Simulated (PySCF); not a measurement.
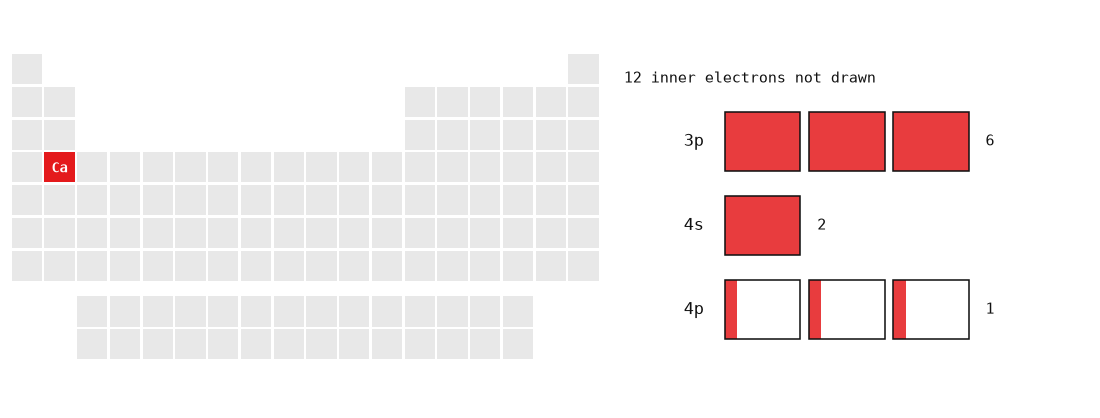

Left, the place of calcium in the periodic table; right, the outer shells of the nominal configuration: a box for each of the 2l + 1 orbitals, shaded by the share of the shell that is filled, with the electron count at the right.

Ca⁻: atomic calculation

- system: Ca⁻, configuration 1s2 2s2 2p6 3s2 3p6 4s2 4p1, multiplicity 2.
- method: unrestricted LC-wPBE, def2-QZVPPD plus 2 even-tempered diffuse shells per l, non-relativistic, point nucleus (PySCF)

**Key numbers**

```
      quantity                                                            value
       outcome                                                        converged
  total energy                                              −677.406197 hartree
kinetic energy                                               676.023047 hartree
          ⟨S²⟩                                                            0.811
          ⟨L²⟩                                                             2.19
SCF iterations                                                               15
      hardware  2 threads of Intel Xeon, 7 GiB of memory available, shared host
     wall time                                           1.8 s (CPU time 3.6 s)
```

**Input file**
```python
from pyscf import gto, scf, dft, mp, cc
import basis_set_exchange as bse
mol = gto.M(atom="Ca 0 0 0", charge=-1, spin=1, symmetry="D2h",
            basis=gto.basis.parse(bse.get_basis("def2-QZVPPD", elements=["Ca"], fmt="nwchem", header=False, augment_diffuse=2)))
mf = dft.UKS(mol, xc="LC_WPBE")
mf.irrep_nelec = {'Ag': (4, 4), 'B1u': (2, 2), 'B2u': (3, 2), 'B3u': (2, 2)}
mf.kernel()
```

The script is an equivalent of what the driver set up; the driver started from orbitals of its own, so the log can be shorter than this script's would be, and it computed the properties (radii, ⟨L²⟩, response) afterwards. It held the occupations shell by shell, which the script's counts by irreducible representation don't always enforce.

The run was one of a batch that the task file lists, launched with:
```bash
OMP_NUM_THREADS=2 python <driver script> TASK.json OUT
```

**Log (extracts)**
```
damping factor = 0
level_shift factor = 0
DIIS = <class 'pyscf.scf.diis.CDIIS'>
diis_start_cycle = 1
diis_space = 10
diis_damp = 0
SCF conv_tol = 1e-09
SCF conv_tol_grad = None
number electrons alpha = 11  beta = 10
XC functionals = LC_WPBE
    O. A. Vydrov and G. E. Scuseria.,  J. Chem. Phys. 125, 234109 (2006)
cycle= 1 E= -677.401275731274  delta_E= -0.00707  |g|= 0.0164  |ddm|= 0.681
cycle= 2 E= -677.401950406207  delta_E= -0.000675  |g|= 0.00587  |ddm|= 0.338
cycle= 3 E= -677.402494667032  delta_E= -0.000544  |g|= 0.00574  |ddm|= 0.253
cycle= 4 E= -677.402943650737  delta_E= -0.000449  |g|= 0.00567  |ddm|= 0.189
cycle= 5 E= -677.403948311775  delta_E= -0.001  |g|= 0.00536  |ddm|= 0.372
cycle= 6 E= -677.405550020111  delta_E= -0.0016  |g|= 0.01  |ddm|= 0.837
cycle= 7 E= -677.405765036585  delta_E= -0.000215  |g|= 0.00298  |ddm|= 0.374
cycle= 8 E= -677.406125596609  delta_E= -0.000361  |g|= 0.00221  |ddm|= 0.13
cycle= 9 E= -677.406169381255  delta_E= -4.38e-05  |g|= 0.00173  |ddm|= 0.131
cycle= 10 E= -677.406195239349  delta_E= -2.59e-05  |g|= 0.000347  |ddm|= 0.039
cycle= 11 E= -677.406196235128  delta_E= -9.96e-07  |g|= 0.000158  |ddm|= 0.017
cycle= 12 E= -677.406196440783  delta_E= -2.06e-07  |g|= 0.000111  |ddm|= 0.00781
cycle= 13 E= -677.406196547602  delta_E= -1.07e-07  |g|= 4.05e-05  |ddm|= 0.00555
cycle= 14 E= -677.406196579369  delta_E= -3.18e-08  |g|= 7.36e-06  |ddm|= 0.00181
cycle= 15 E= -677.406196579037  delta_E= 3.31e-10  |g|= 7.82e-06  |ddm|= 0.000206
converged SCF energy = -677.406196579037  <S^2> = 0.81084481  2S+1 = 2.0599464
```

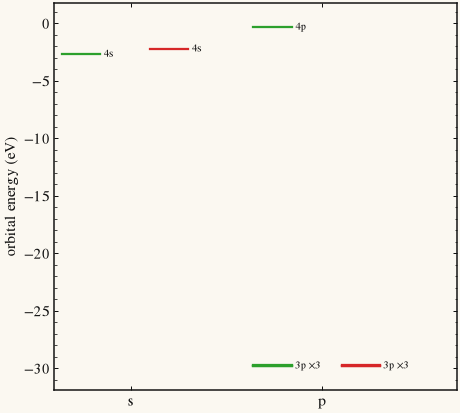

Orbital energies of the mean field, from the top down to −29.8 eV, by angular momentum, α spin at the left of each column and β at the right; ×n counts the orbitals under one label. The highest filled orbital is 4p α at −0.343 eV, the lowest empty one d α at 1.55 eV.

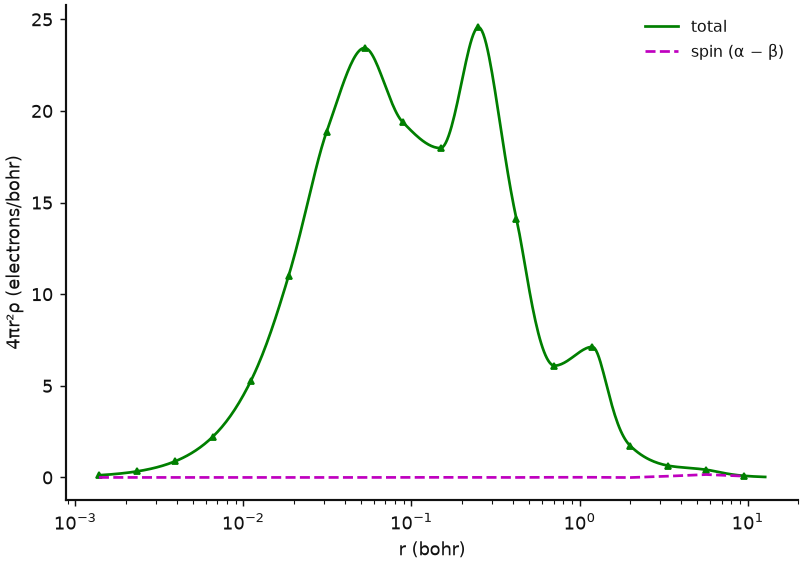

Spherically averaged radial density 4πr²ρ of the mean field and its spin part; markers are the stored points, which are sparse, and the line is a monotone interpolation between them. The largest stored value is 24.6 electrons/bohr at r = 0.25 bohr. Root-mean-square radii of the shells: 2p 0.365, 2s 0.399, 3s 1.25, 3p 1.38, 4s 4.89, 4p 7.92 bohr.
